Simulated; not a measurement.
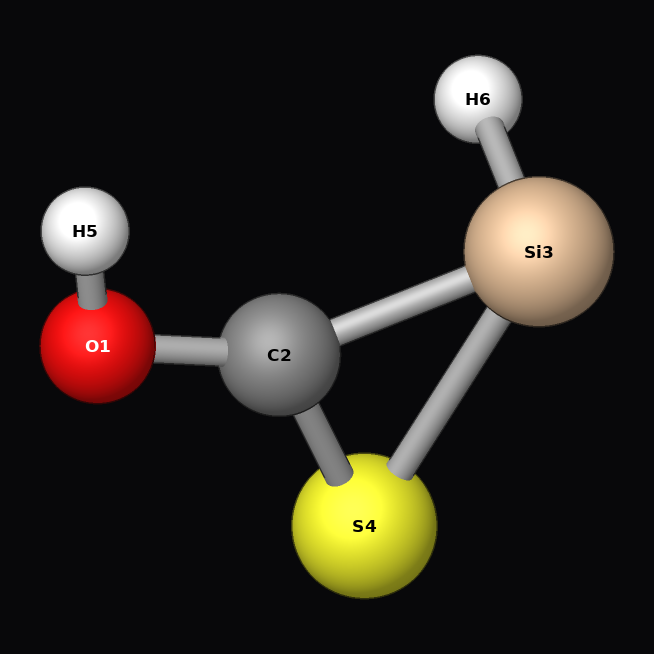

The questions are on Mulliken charges. Computed geometry: PBE0-D4/def2-TZVP optimisation. No frequency run is at hand to confirm it as a minimum. Properties computed with RKS PBE0-D4/def2-TZVP.

Q: Which atom carries the highest charge (most positive or least negative)?

A: H5 (0.35 e).

Q: And the lowest?

A: O1 (−0.29 e).

List the Mulliken charges.

| atom | value (e) |
| --- | --- |
| O1 | −0.29 |
| C2 | 0.13 |
| Si3 | −0.06 |
| S4 | −0.11 |
| H5 | 0.35 |
| H6 | −0.02 |

Mulliken values depend strongly on the basis set and can even reverse the polarity of a bond.

Time and hardware: the PBE0-D4/def2-TZVP run behind this (6 atoms in its input) needed 22 s (wall time) on 2 threads of AMD EPYC 7R43. The host was shared with other jobs. The program was a development build.
